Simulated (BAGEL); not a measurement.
# HF/STO-3G (density fitting with cc-pvqz-jkfit) run of C3H12AlN (SMILES C[N+](C)(C)[AlH3-])

What is the vertical singlet–triplet gap of C3H12AlN at HF/STO-3G (density fitting with cc-pvqz-jkfit)? 

The results are computed with BAGEL 1.2.2.

2 further runs of the same task are left out: 2 set aside as unsound or not needed.

### Step 1. The molecule

C3H12AlN has 17 atoms, charge 0, and is taken as a singlet. SMILES: `C[N+](C)(C)[AlH3-]`. Geometry: relaxed at PBE0-D4/def2-TZVP.

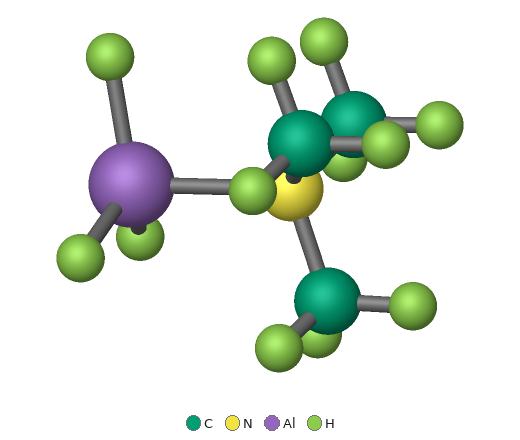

The structure, seen from a chosen angle (carbon teal, nitrogen yellow, aluminium purple, hydrogen green).

### Step 2. A single-point energy at HF/STO-3G (density fitting with cc-pvqz-jkfit)

File hf.json:

```json
{ "bagel": [

{
  "title": "molecule",
  "basis": "sto-3g",
  "df_basis": "cc-pvqz-jkfit",
  "angstrom": "true",
  "geometry": [
    { "atom": "C", "xyz": [   -0.410030,    0.333490,   -1.422360 ] },
    { "atom": "N", "xyz": [    0.091540,   -0.040900,   -0.095470 ] },
    { "atom": "C", "xyz": [    1.374430,    0.621560,    0.164800 ] },
    { "atom": "C", "xyz": [    0.248370,   -1.496930,   -0.007280 ] },
    { "atom": "Al", "xyz": [   -1.266110,    0.565730,    1.320390 ] },
    { "atom": "H", "xyz": [   -0.544290,    1.414480,   -1.463590 ] },
    { "atom": "H", "xyz": [    0.293440,    0.022320,   -2.203250 ] },
    { "atom": "H", "xyz": [   -1.374660,   -0.145770,   -1.589950 ] },
    { "atom": "H", "xyz": [    1.721230,    0.353090,    1.162760 ] },
    { "atom": "H", "xyz": [    1.236220,    1.701960,    0.121050 ] },
    { "atom": "H", "xyz": [    2.123090,    0.318450,   -0.576240 ] },
    { "atom": "H", "xyz": [    0.596680,   -1.760740,    0.991400 ] },
    { "atom": "H", "xyz": [    0.969260,   -1.853650,   -0.751970 ] },
    { "atom": "H", "xyz": [   -0.717070,   -1.973220,   -0.178530 ] },
    { "atom": "H", "xyz": [   -1.270920,    2.146180,    1.036030 ] },
    { "atom": "H", "xyz": [   -2.552060,   -0.268800,    0.842230 ] },
    { "atom": "H", "xyz": [   -0.519120,    0.062750,    2.649950 ] }
  ]
},
{
  "title": "hf"
},
{
  "title": "print",
  "file": "orbitals.molden",
  "orbitals": "true"
}

]}
```

Command:

```console
$ BAGEL_NUM_THREADS=1 BAGEL hf.json > hf.out
```

The program printed:

```text
* using 1 threads per process

  ===============================================================
  ===============================================================

  *** Geometry ***

  { "atom" : "C", "xyz" : [     -0.774844,      0.630205,     -2.687871 ] },
  { "atom" : "N", "xyz" : [      0.172986,     -0.077290,     -0.180412 ] },
  { "atom" : "C", "xyz" : [      2.597296,      1.174578,      0.311427 ] },
  { "atom" : "C", "xyz" : [      0.469351,     -2.828788,     -0.013757 ] },
  { "atom" : "Al", "xyz" : [     -2.392601,      1.069075,      2.495175 ] },
  { "atom" : "H", "xyz" : [     -1.028559,      2.672980,     -2.765784 ] },
  { "atom" : "H", "xyz" : [      0.554521,      0.042179,     -4.163539 ] },
  { "atom" : "H", "xyz" : [     -2.597731,     -0.275465,     -3.004570 ] },
  { "atom" : "H", "xyz" : [      3.252653,      0.667243,      2.197298 ] },
  { "atom" : "H", "xyz" : [      2.336117,      3.216238,      0.228751 ] },
  { "atom" : "H", "xyz" : [      4.012059,      0.601783,     -1.088936 ] },
  { "atom" : "H", "xyz" : [      1.127562,     -3.327316,      1.873474 ] },
  { "atom" : "H", "xyz" : [      1.831636,     -3.502891,     -1.421017 ] },
  { "atom" : "H", "xyz" : [     -1.355066,     -3.728845,     -0.337373 ] },
  { "atom" : "H", "xyz" : [     -2.401691,      4.055692,      1.957813 ] },
  { "atom" : "H", "xyz" : [     -4.822694,     -0.507958,      1.591584 ] },
  { "atom" : "H", "xyz" : [     -0.980995,      0.118580,      5.007680 ] },

  Number of auxiliary basis functions:     1184

  Since a DF basis is specified, we compute 2- and 3-index integrals:
    o Being stored without compression. Storage requirement is 0.016 GB

  Number of basis functions:       41
  Number of electrons      :       50

    * METHOD: MOLECULE                             0.96

  *** RHF ***

  === Nuclear Repulsion ===
   253.5002348810

      * DIIS with orbital gradients will be used.

  === RHF iteration (sto-3g) ===
      0       -411.89156241          0.00924495           0.07
      1       -411.95147373          0.00237738           0.07
      2       -411.95518574          0.00063252           0.07
      3       -411.95551389          0.00011797           0.07
      4       -411.95552190          0.00002759           0.07
      5       -411.95552267          0.00000410           0.07
      6       -411.95552268          0.00000046           0.07
      7       -411.95552268          0.00000006           0.07
      8       -411.95552268          0.00000001           0.07
      9       -411.95552268          0.00000000           0.07
    * SCF iteration converged.

    * Permanent dipole moment:
           (   -1.337815,     0.597740,     1.395186) a.u.

    * METHOD: HF                                   0.88

    * METHOD: PRINT                                0.00

  ===============================================================
```

Run time: 2 s. Hardware: 1 thread of AMD EPYC 9R45 (Zen 5), shared host; peak memory 0.14 GiB.

### Step 3. The triplet, same level

File hf.json:

```json
{ "bagel" : [

{
  "title" : "molecule",
  "basis" : "sto-3g",
  "df_basis" : "cc-pvqz-jkfit",
  "angstrom" : "true",
  "geometry" : [
    { "atom" : "C", "xyz" : [      -0.410030,       0.333490,      -1.422360 ] },
    { "atom" : "N", "xyz" : [       0.091540,      -0.040900,      -0.095470 ] },
    { "atom" : "C", "xyz" : [       1.374430,       0.621560,       0.164800 ] },
    { "atom" : "C", "xyz" : [       0.248370,      -1.496930,      -0.007280 ] },
    { "atom" : "Al", "xyz" : [      -1.266110,       0.565730,       1.320390 ] },
    { "atom" : "H", "xyz" : [      -0.544290,       1.414480,      -1.463590 ] },
    { "atom" : "H", "xyz" : [       0.293440,       0.022320,      -2.203250 ] },
    { "atom" : "H", "xyz" : [      -1.374660,      -0.145770,      -1.589950 ] },
    { "atom" : "H", "xyz" : [       1.721230,       0.353090,       1.162760 ] },
    { "atom" : "H", "xyz" : [       1.236220,       1.701960,       0.121050 ] },
    { "atom" : "H", "xyz" : [       2.123090,       0.318450,      -0.576240 ] },
    { "atom" : "H", "xyz" : [       0.596680,      -1.760740,       0.991400 ] },
    { "atom" : "H", "xyz" : [       0.969260,      -1.853650,      -0.751970 ] },
    { "atom" : "H", "xyz" : [      -0.717070,      -1.973220,      -0.178530 ] },
    { "atom" : "H", "xyz" : [      -1.270920,       2.146180,       1.036030 ] },
    { "atom" : "H", "xyz" : [      -2.552060,      -0.268800,       0.842230 ] },
    { "atom" : "H", "xyz" : [      -0.519120,       0.062750,       2.649950 ] }
  ]
},

{
  "title" : "uhf",
  "nopen" : 2
},

{
  "title" : "print",
  "file" : "orbitals.molden",
  "orbitals" : "true"
}

]}
```

Command:

```console
$ BAGEL_NUM_THREADS=1 BAGEL hf.json > hf.out
```

The program printed:

```text
* using 1 threads per process

  ===============================================================
  ===============================================================

  *** Geometry ***

  { "atom" : "C", "xyz" : [     -0.774844,      0.630205,     -2.687871 ] },
  { "atom" : "N", "xyz" : [      0.172986,     -0.077290,     -0.180412 ] },
  { "atom" : "C", "xyz" : [      2.597296,      1.174578,      0.311427 ] },
  { "atom" : "C", "xyz" : [      0.469351,     -2.828788,     -0.013757 ] },
  { "atom" : "Al", "xyz" : [     -2.392601,      1.069075,      2.495175 ] },
  { "atom" : "H", "xyz" : [     -1.028559,      2.672980,     -2.765784 ] },
  { "atom" : "H", "xyz" : [      0.554521,      0.042179,     -4.163539 ] },
  { "atom" : "H", "xyz" : [     -2.597731,     -0.275465,     -3.004570 ] },
  { "atom" : "H", "xyz" : [      3.252653,      0.667243,      2.197298 ] },
  { "atom" : "H", "xyz" : [      2.336117,      3.216238,      0.228751 ] },
  { "atom" : "H", "xyz" : [      4.012059,      0.601783,     -1.088936 ] },
  { "atom" : "H", "xyz" : [      1.127562,     -3.327316,      1.873474 ] },
  { "atom" : "H", "xyz" : [      1.831636,     -3.502891,     -1.421017 ] },
  { "atom" : "H", "xyz" : [     -1.355066,     -3.728845,     -0.337373 ] },
  { "atom" : "H", "xyz" : [     -2.401691,      4.055692,      1.957813 ] },
  { "atom" : "H", "xyz" : [     -4.822694,     -0.507958,      1.591584 ] },
  { "atom" : "H", "xyz" : [     -0.980995,      0.118580,      5.007680 ] },

  Number of auxiliary basis functions:     1184

  Since a DF basis is specified, we compute 2- and 3-index integrals:
    o Being stored without compression. Storage requirement is 0.016 GB

  Number of basis functions:       41
  Number of electrons      :       50

    * METHOD: MOLECULE                             0.91

  *** Open-shell HF ***

  === Nuclear Repulsion ===
   253.5002348810

      * DIIS with orbital gradients will be used.

  === UHF iteration (sto-3g) ===
      0       -411.17770972          0.02885046           0.14
      1       -411.24305603          0.03617580           0.14
      2       -411.43803320          0.02422672           0.14
      3       -411.51132590          0.00552082           0.14
      4       -411.52878286          0.00306840           0.14
      5       -411.53900778          0.00185348           0.14
      6       -411.54529310          0.00110773           0.14
      7       -411.54812182          0.00066226           0.14
      8       -411.54860592          0.00034419           0.14
      9       -411.54866720          0.00018616           0.14
     10       -411.54873867          0.00007171           0.14
     11       -411.54875281          0.00004130           0.14
     12       -411.54875998          0.00002373           0.14
     13       -411.54876405          0.00001621           0.14
     14       -411.54876587          0.00000863           0.14
     15       -411.54876620          0.00000553           0.14
     16       -411.54876638          0.00000276           0.14
     17       -411.54876642          0.00000128           0.14
     18       -411.54876642          0.00000077           0.14
     19       -411.54876642          0.00000040           0.14
     20       -411.54876642          0.00000028           0.14
     21       -411.54876642          0.00000020           0.14
     22       -411.54876642          0.00000014           0.14
     23       -411.54876642          0.00000009           0.14
     24       -411.54876642          0.00000006           0.14
     25       -411.54876642          0.00000004           0.14
     26       -411.54876642          0.00000002           0.14
     27       -411.54876642          0.00000001           0.14
    * SCF iteration converged.

    * S^2 (UHF) is 2.0069

    * Permanent dipole moment:
           (   -1.841243,     0.910336,     0.827473) a.u.

    * METHOD: UHF                                  4.00

    * METHOD: PRINT                                0.00

  ===============================================================
```

It took 5.1 s on 1 thread of AMD EPYC 9R45 (Zen 5), shared host; peak memory 0.14 GiB.

### Step 4. Outcome

At HF/STO-3G (density fitting with cc-pvqz-jkfit):

```
                                        quantity          value
                           singlet: total energy  -411.95552 Eh
                          singlet: dipole moment         5.14 D
                            singlet: HOMO energy       -7.62 eV
                            singlet: LUMO energy       13.79 eV
                          singlet: HOMO–LUMO gap       21.42 eV
                           triplet: total energy  -411.54877 Eh
                          triplet: dipole moment         5.63 D
                                   triplet: ⟨S²⟩          2.007
vertical energy of the triplet above the singlet      11.068 eV
```

In words: At this shape the triplet lies 11.07 eV (255 kcal/mol) above the singlet. In a minimal basis such a difference can be off by several eV, whatever the method.
